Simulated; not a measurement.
Single-point calculation of LiAlH$_{4}$

System: LiAlH$_{4}$ (P4₁, 24 atoms in the cell).
Method: DFT PBE, scalar-relativistic, plane waves, PAW, no spin polarisation.

The structure was made by a generator, so it may or may not be a known phase.

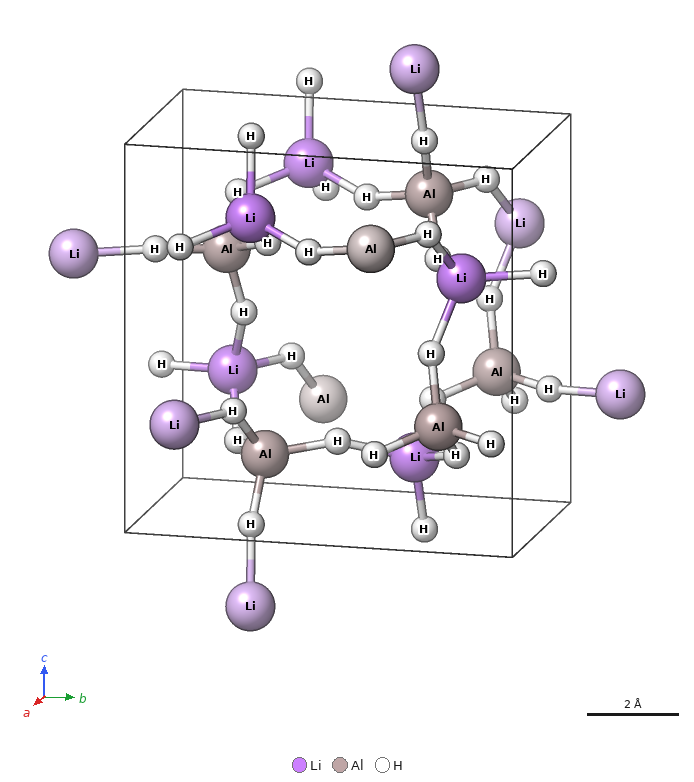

Figure 1. The structure as given in the input (ball-and-stick view of the cell of the calculation, seen slightly off an axis; neighbours outside the cell are drawn fainter).

**Summary**

```json
{"quantity": "outcome", "value": "converged"}
{"quantity": "space group (tolerance 0.01 Å)", "value": "P4₁ (76)"}
{"quantity": "electrons treated", "value": "40"}
{"quantity": "free energy", "value": "−3225.9294 eV"}
{"quantity": "Fermi energy", "value": "−0.647 eV"}
{"quantity": "gap on the k-point mesh", "value": "5.74 eV"}
{"quantity": "pressure", "value": "0.02 GPa"}
{"quantity": "largest force (length of the vector)", "value": "0.002 eV/Å"}
{"quantity": "hardware", "value": "1 thread of Arm Neoverse V1, 24 GiB of memory available, shared host"}
{"quantity": "wall time", "value": "8.2 s"}
{"quantity": "peak memory", "value": "0.47 GiB"}
```

**Input file**
```yaml
crystal:
  lattice:
    - [0.0, 0.0, 5.0927199241]
    - [8.8191384046, 0.0, 0.0]
    - [0.0, 8.8191384046, 0.0]
  atoms:
    - { symbol: Li, position: [0.5117553512, 0.6741842533, 0.1673990231] }
    - { symbol: Li, position: [0.2617553512, 0.1673990231, 0.3258157467] }
    - { symbol: Li, position: [0.0117553512, 0.3258157467, 0.8326009769] }
    - { symbol: Li, position: [0.7617553512, 0.8326009769, 0.6741842533] }
    - { symbol: Al, position: [0.01141448, 0.8106673557, 0.3260513362] }
    - { symbol: Al, position: [0.76141448, 0.3260513362, 0.1893326443] }
    - { symbol: Al, position: [0.51141448, 0.1893326443, 0.6739486638] }
    - { symbol: Al, position: [0.26141448, 0.6739486638, 0.8106673557] }
    - { symbol: H, position: [0.2073277629, 0.6752376156, 0.2736665176] }
    - { symbol: H, position: [0.2545619174, 0.1812431961, 0.7834260573] }
    - { symbol: H, position: [0.7545619174, 0.8187568039, 0.2165739427] }
    - { symbol: H, position: [0.7073277629, 0.3247623844, 0.7263334824] }
    - { symbol: H, position: [0.672320149, 0.4995936555, 0.2208553693] }
    - { symbol: H, position: [0.6684642794, 0.0295270807, 0.6858546052] }
    - { symbol: H, position: [0.4184642794, 0.6858546052, 0.9704729193] }
    - { symbol: H, position: [0.922320149, 0.7791446307, 0.4995936555] }
    - { symbol: H, position: [0.1684642794, 0.9704729193, 0.3141453948] }
    - { symbol: H, position: [0.172320149, 0.5004063445, 0.7791446307] }
    - { symbol: H, position: [0.9184642794, 0.3141453948, 0.0295270807] }
    - { symbol: H, position: [0.5045619174, 0.2165739427, 0.1812431961] }
    - { symbol: H, position: [0.4573277629, 0.7263334824, 0.6752376156] }
    - { symbol: H, position: [0.9573277629, 0.2736665176, 0.3247623844] }
    - { symbol: H, position: [0.0045619174, 0.7834260573, 0.8187568039] }
    - { symbol: H, position: [0.422320149, 0.2208553693, 0.5004063445] }
basis:
  ecutwfc: 420
kpoints:
  mp_grid: { grid: [4, 2, 2] }
hamiltonian:
  xc: pbe
scf:
  occupations: { method: gaussian, width: 0.1 }
  lower_state_search: "off"
output:
  forces: true
  stress: true
  eigenvalues: true
```

Launch command:
```bash
dft run input.yaml --threads 1 --pin off --max-ram 2560MiB --backend cpu --events-out ev --progress --plain --runs-dir out
```

**Output**
```
Engine: dft, aarch64-unknown-linux-gnu
Pseudopotentials: kind: paw
Pseudopotential: Li, paw, valence charge 3, recommended cutoff 420 eV (normal), Li.paw
Pseudopotential: Al, paw, valence charge 3, recommended cutoff 420 eV (normal), Al.paw
Pseudopotential: H, paw, valence charge 1, recommended cutoff 420 eV (normal), H.paw
Functional definition: PBE
  parameter kappa = 0.804
  parameter beta = 0.06672455060314922
  exchange = pbe_x(kappa = kappa, mu = beta*pi^2/3)
  correlation = pbe_c(beta = beta)
Crystal: 24 atoms, lattice volume = 396.098 Å³
Basis set: ecut = 420 eV, 7753 PW (Γ), exchange–correlation on 72×120×120 points (8 copies of the dense FFT grid, shifted against one another)
Bands: 44, of which v1, the nominal top of the filled ones, is band 20 counted from 1 (19 counted from 0)
Symmetry: 4 space group operations
Space group: P41 (ITA 76), of the structure as read, at distance tolerance 7.3e-5 Å
k-points: 9 of 16 (time reversal used)
Non-local potential: Li, projectors of the file, l = 0: 3, l = 1: 2, l = 2: 1
Non-local potential: Al, projectors of the file, l = 0: 2, l = 1: 2, l = 2: 1
Non-local potential: H, projectors of the file, l = 0: 2, l = 1: 1
PAW form: soft (Blöchl's): semilocal exchange-correlation on the pseudo side does not see the compensation charge
PAW one-centre angular grid: Li, 110 points (default); XC on 64 Gauss nodes
PAW one-centre angular grid: Al, 110 points (default); XC on 64 Gauss nodes
PAW one-centre angular grid: H, 110 points (default); XC on 64 Gauss nodes
Initial density: superposition of atomic densities (neutral atoms: chi_scale 0, normalization atom), corrected by the library's trained network
Initial wavefunctions: pseudopotential atomic-orbital guess
Functional: x = pbe(κ = 0.804, μ = 0.2195149727645171), c = pbe(β = 0.06672455060314922)
SCF iter   1: F=—  HF=-3225.924363 eV  |F-HF|=—  |Δ(HF+E_count)|=         —  Δρ=1.42e-3  dr2=1.12e-2  ethr=1.77e-3  ⟨swp⟩=8.2  Hψ=2370  notcnv=0  defer=16
preconditioner: auto → Resta (q_TF=auto, 1.862 Å⁻¹)  ε∞=2.3  [insulator: Δε(μ)=5.762 eV  Ē_g=9.376 eV  σ=0.100 eV  W_gap=1.00  n_scr=38 (ndim 8)  ℏωp=10.6 eV  f_vac=0.097  D(μ)=0.00/eV (n_scr^D=0)  ε∞_Penn≈2.3]
SCF iter   2: F=—  HF=-3225.927643 eV  |F-HF|=—  |Δ(HF+E_count)|=   3.28e-3  Δρ=7.79e-4  dr2=3.71e-3  ethr=2.80e-5  ⟨swp⟩=2.8  Hψ=577  notcnv=0  defer=19
SCF iter   3: F=—  HF=-3225.929372 eV  |F-HF|=—  |Δ(HF+E_count)|=   1.73e-3  Δρ=2.09e-4  dr2=1.78e-4  ethr=9.27e-6  ⟨swp⟩=2.0  Hψ=383  notcnv=0
automatic band count: iteration 3 solves 28 bands in place of 44: the levels show a gap, and the empty bands left out lie too high to hold charge; the band table lists the bands solved (type scf.n_extra_bands for more)
SCF iter   4: F=—  HF=-3225.929402 eV  |F-HF|=—  |Δ(HF+E_count)|=   2.93e-5  Δρ=6.35e-5  dr2=2.05e-5  ethr=4.44e-7  ⟨swp⟩=2.2  Hψ=377  notcnv=0
SCF iter   5: F=—  HF=-3225.929438 eV  |F-HF|=—  |Δ(HF+E_count)|=   3.63e-5  Δρ=9.61e-6  dr2=8.18e-7  ethr=5.12e-8  ⟨swp⟩=2.0  Hψ=383  notcnv=0
SCF iter   6: F=-3225.929439 eV  HF=-3225.929439 eV  |F-HF|=4.23e-8  |Δ(HF+E_count)|=   1.06e-6  Δρ=2.15e-6  dr2=3.02e-8  ethr=2.50e-10  ⟨swp⟩=9.2  Hψ=1220  notcnv=0
SCF 1 converged in 6 iterations: F = -3225.929439 eV  dr2 = 3.02e-8
  greatest PAW one-centre occupation: 1.000 electrons in one spin orbital (limit 2), on the Li atom at site 3 (counted from 0), in its partial waves of l = 0
SCF converged after 6 iterations
Free energy (F): -3225.929439 eV
Harris-Foulkes:  -3225.929439 eV  (|F-HF|=4.23e-8)
Internal energy: -3225.929439 eV  (E = F + TS)
E sigma→0 (E₀):  -3225.929439 eV
Fermi energy:    -0.646845 eV
--- Per-component energies (eV) ---
  E_band       = -528.558951
  E_kinetic    = 394.721465
  E_local      = -1162.911525  (includes V_loc(G=0)·N_el)
  E_nonlocal   = -65.933414
  E_hartree    = 367.345996
  E_xc         = -342.869564
  E_vxc        = -351.910429  (∫ρ·V_xc dr)
  E_paw        = -1963.193689  (= ΣΔE_a)
  E_vpaw       = -77.194504  (= ΣTr[D̂ρ^β])
  E_aug_tail   = -0.020337  (compensation charges beyond the density's cutoff)
  E_ewald      = -453.068371
  E_smearing   = -0.000000  (= −TS)
  E_closure    = 0.000000  (closes the sum)
  Σ components = -3225.929439   (vs F -3225.929439, Δ=0.00e0)
--- Forces (eV/Å), atoms counted from 1 ---
  atom   1  Li    -0.00057951     0.00039454    -0.00006469
  atom   2  Li     0.00039454     0.00057951    -0.00006469
  atom   3  Li     0.00057951    -0.00039454    -0.00006469
  atom   4  Li    -0.00039454    -0.00057951    -0.00006469
  atom   5  Al     0.00065527    -0.00005114    -0.00002976
  atom   6  Al    -0.00005114    -0.00065527    -0.00002976
  atom   7  Al    -0.00065527     0.00005114    -0.00002976
  atom   8  Al     0.00005114     0.00065527    -0.00002976
  atom   9  H      0.00119522     0.00053105    -0.00048142
  atom  10  H      0.00070040     0.00043953    -0.00009367
  atom  11  H     -0.00070040    -0.00043953    -0.00009367
  atom  12  H     -0.00119522    -0.00053105    -0.00048142
  atom  13  H     -0.00069189    -0.00049945     0.00041025
  atom  14  H      0.00103201     0.00116420     0.00026074
  atom  15  H      0.00116420    -0.00103201     0.00026074
  atom  16  H      0.00049945    -0.00069189     0.00041025
  atom  17  H     -0.00103201    -0.00116420     0.00026074
  atom  18  H      0.00069189     0.00049945     0.00041025
  atom  19  H     -0.00116420     0.00103201     0.00026074
  atom  20  H     -0.00043953     0.00070040    -0.00009367
  atom  21  H     -0.00053105     0.00119522    -0.00048142
  atom  22  H      0.00053105    -0.00119522    -0.00048142
  atom  23  H      0.00043953    -0.00070040    -0.00009367
  atom  24  H     -0.00049945     0.00069189     0.00041025
  max |Σ_I F_I| component: 5.79e-6 eV/Å
--- Stress (GPa, compression-positive) ---
        0.020287      -0.000017       0.000000
        0.000017       0.020287      -0.000000
        0.000000      -0.000000       0.009925
  P = ⅓ Tr σ = 0.0168 GPa (0.168 kbar)
--- Band table (eV; the first three rows and the last of 9) ---
  k-point 0: bands = ["-46.6203", "-46.6203", "-46.6203", "-46.6203", "-7.8090", "-7.2813", "-7.2813", "-7.0175", "-4.7899", "-4.5398", "-4.5398", "-4.3498", "-3.8567", "-3.8313", "-3.8313", "-3.7535", "-3.6592", "-3.6092", "-3.5161", "-3.5161", "2.7425", "2.8675", "2.8743", "3.1048", "3.1048", "3.3557", "3.3557", "3.3647"]
  k-point 1: bands = ["-46.6203", "-46.6203", "-46.6203", "-46.6203", "-7.6261", "-7.5593", "-7.1756", "-7.0955", "-4.7220", "-4.6848", "-4.1455", "-4.0866", "-3.9423", "-3.8590", "-3.8418", "-3.8335", "-3.7739", "-3.7445", "-3.5645", "-3.5455", "2.5882", "2.7223", "2.7979", "2.8443", "3.1613", "3.2186", "3.3803", "3.5645"]
  k-point 2: bands = ["-46.6203", "-46.6203", "-46.6203", "-46.6203", "-7.4603", "-7.4603", "-7.3989", "-7.2316", "-4.4520", "-4.4015", "-4.2244", "-4.2244", "-3.9283", "-3.9283", "-3.8522", "-3.8223", "-3.7918", "-3.7918", "-3.6449", "-3.6059", "2.3484", "2.6232", "2.7597", "2.7597", "2.9728", "3.2662", "3.4495", "3.4495"]
  k-point 8: bands = ["-46.6203", "-46.6203", "-46.6203", "-46.6203", "-7.1948", "-7.1948", "-7.1101", "-7.1101", "-4.7014", "-4.7014", "-4.6749", "-4.6749", "-3.9913", "-3.9913", "-3.9728", "-3.9728", "-3.7522", "-3.7522", "-3.7269", "-3.7269", "2.2224", "2.2224", "2.2683", "2.2683", "2.7729", "2.7729", "3.0292", "3.0292"]
```

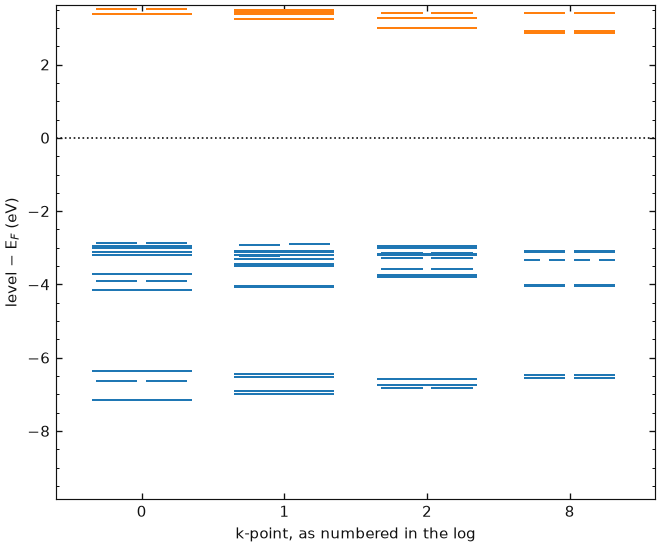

Figure 2. Kohn–Sham levels near the Fermi level (dotted) at the few k-points that the log prints; levels within 0.02 eV of each other stand side by side. Among these points the highest filled and lowest empty levels are 5.74 eV apart, which is the gap on the mesh.
